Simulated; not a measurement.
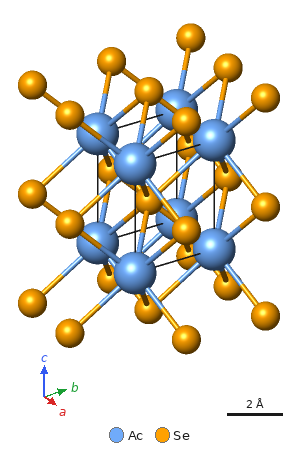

Starting structure of crystalline AcSe (built on the WC type) (coarse preliminary run). A ball-and-stick model of the cell of the calculation, seen slightly off an axis.

Case: volume 33.667 Å^3/atom.

The calculation used DFT PBEsol, scalar-relativistic, plane waves, PAW.

The input:
```yaml
crystal:
  lattice:
    - [4.3409452822, 0.0, 0.0]
    - [-2.1704726411, 3.7593688908, 0.0]
    - [0.0, 0.0, 4.1260109241]
  atoms:
    - { symbol: Ac, position: [0.0, 0.0, 0.0] }
    - { symbol: Se, position: [0.6666666667, 0.3333333333, 0.5] }
basis:
  ecutwfc: 600
  ecutrho_ratio: 5
kpoints:
  mp_grid: { grid: [6, 6, 4] }
hamiltonian:
  xc: pbesol
scf:
  occupations: { method: gaussian, width: 0.05 }
output:
  forces: true
  stress: true
  eigenvalues: true
relax:
  f_tol: 0.04
  max_steps: 40
  cell: { stress_tol: 0.4, fix: [volume] }
```

Run as
```bash
dft run input.yaml --threads 4 --pin off --max-ram 4096MiB --backend cpu --events-out ev --progress --plain --runs-dir out
```

### What does the optimiser find from here?

The energy falls by 0.8 meV per atom in 1 accepted move (2 points after the start). All forces vanish by symmetry, so only the cell relaxes. The pressure goes from −4.28 to −4.38 GPa. At 1 point the geometry stayed and the basis and grid were re-selected for the new cell (energy shift of less than 0.05 meV per atom at most each time). The atoms keep their places relative to the cell (all moves are under 0.005 Å). The drawn cell changes at constant volume: a = b 4.341 → 4.319 Å (−0.5 %), c 4.126 → 4.167 Å (+1.0 %). The space group stays P-6m2 (No. 187). Cost: 5.7 s on 4 threads of Arm Neoverse V2, with other jobs on the host, peak memory 0.49 GiB.

The structure at the end:

```
CELL_PARAMETERS angstrom
4.31947 0.00000 0.00000
-2.15973 3.74077 0.00000
0.00000 0.00000 4.16714
ATOMIC_POSITIONS crystal
Ac 0.00000 0.00000 0.00000
Se 0.66667 0.33333 0.50000
```

The end point in the same view:

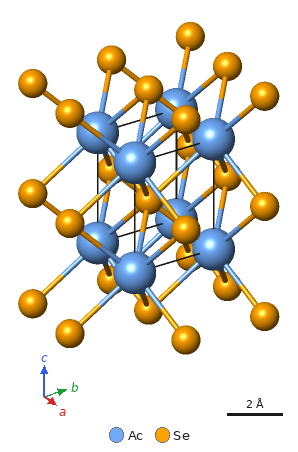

Limits of the set-up: the k-point mesh is coarse for a cell with partly filled bands.
